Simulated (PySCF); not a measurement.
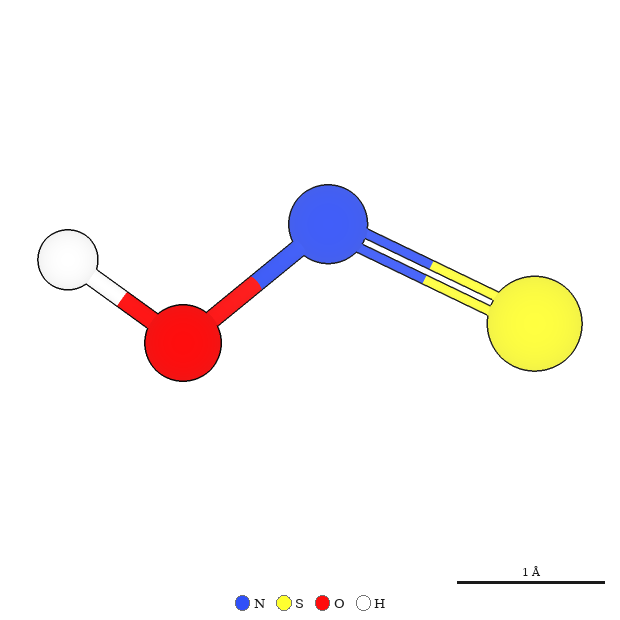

Multiple sticks mark multiple bonds (one Kekulé form).

The computed structure is the end point of a PBE0/def2-TZVP optimisation.

**Give the formula.**

HNOS, 4 atoms: 1 hydrogen, 1 nitrogen, 1 oxygen and 1 sulfur.

**How many atoms are distinct by symmetry?**

4: 1 N, 1 S, 1 O, 1 H.

**What is the point group of this geometry?**

Cs.

More results for the same structure follow; atom numbers are the same in all pictures, views and colours differ.

Shape

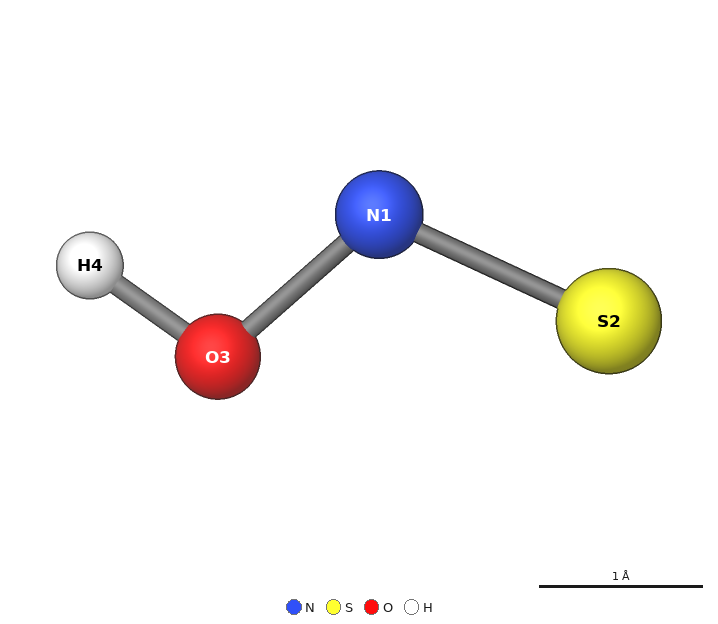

Atoms carry their numbers in the input.

What are the angles S2–N1–O3, N1–O3–H4?

```json
{"angle": "S2–N1–O3", "degrees": "114.2"}
{"angle": "N1–O3–H4", "degrees": "103.4"}
```

Charges

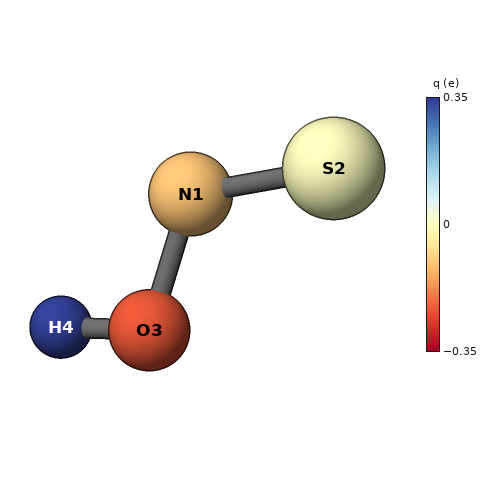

Atoms are coloured by their Mulliken charges. Method: RKS-based PBE0, N def2-TZVP, S def2-TZVP, O def2-TZVP, H def2-TZVP; non-relativistic; density fitting (PySCF 2.14.0).

**Which atom carries the highest charge (most positive or least negative)?**

H4 (0.33 e).

**And the lowest?**

O3 (−0.23 e).

List the Mulliken charges.

```csv
atom,value (e)
N1,−0.10
S2,0.00
O3,−0.23
H4,0.33
```

Dipole moment

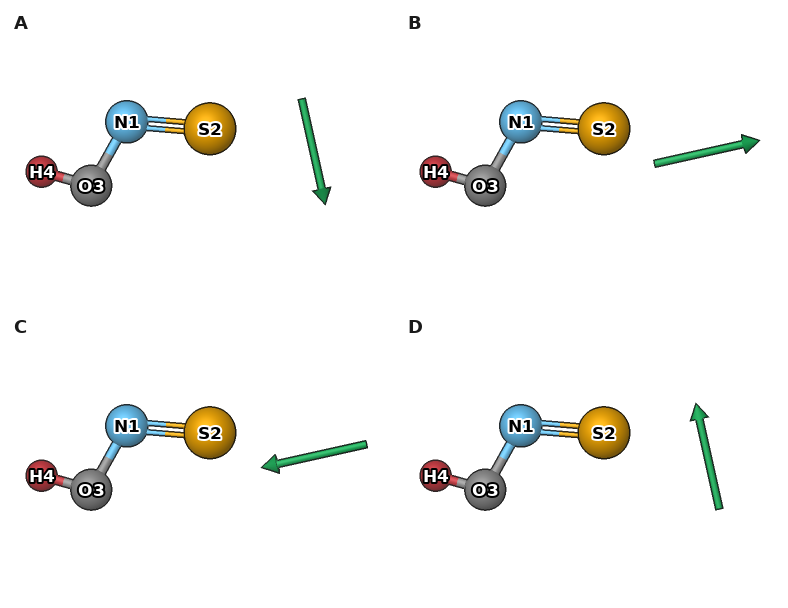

The same molecule four times, each with an arrow. Properties computed with RKS-based PBE0, N def2-TZVP, S def2-TZVP, O def2-TZVP, H def2-TZVP; non-relativistic; density fitting (PySCF 2.14.0).

**Which arrow points along the dipole moment, from the negative to the positive end?**

C. The dipole moment is 1.77 D; it points from the side of S2 to the side of H4 (the outermost atoms at the two ends).

Electronic properties

Properties computed with RKS-based PBE0, N def2-TZVP, S def2-TZVP, O def2-TZVP, H def2-TZVP; non-relativistic; density fitting (PySCF 2.14.0).

**What is the LUMO energy (Kohn–Sham orbital)?**

−3.06 eV.

**What is the harmonic zero-point energy?**

49.9 kJ/mol.

**Estimate the ideal-gas entropy at 298 K (rigid rotor, harmonic).**

258.2 J/(mol K).

**What is the mean static polarisability?**

30.5 bohr³.

Vibrations

Harmonic vibrations computed with RKS-based PBE0, N def2-TZVP, S def2-TZVP, O def2-TZVP, H def2-TZVP; non-relativistic; density fitting (PySCF 2.14.0) at a stationary point of the same level.

**List the wavenumbers.**

6 modes: 505, 599, 974, 1057, 1436, 3765 cm⁻¹.

Mulliken values depend strongly on the basis set and can even reverse the polarity of a bond.

The PySCF run behind this (4 atoms in its input) needed 68 s on 2 threads of Arm Neoverse V1. The host was shared, so the time is rough.
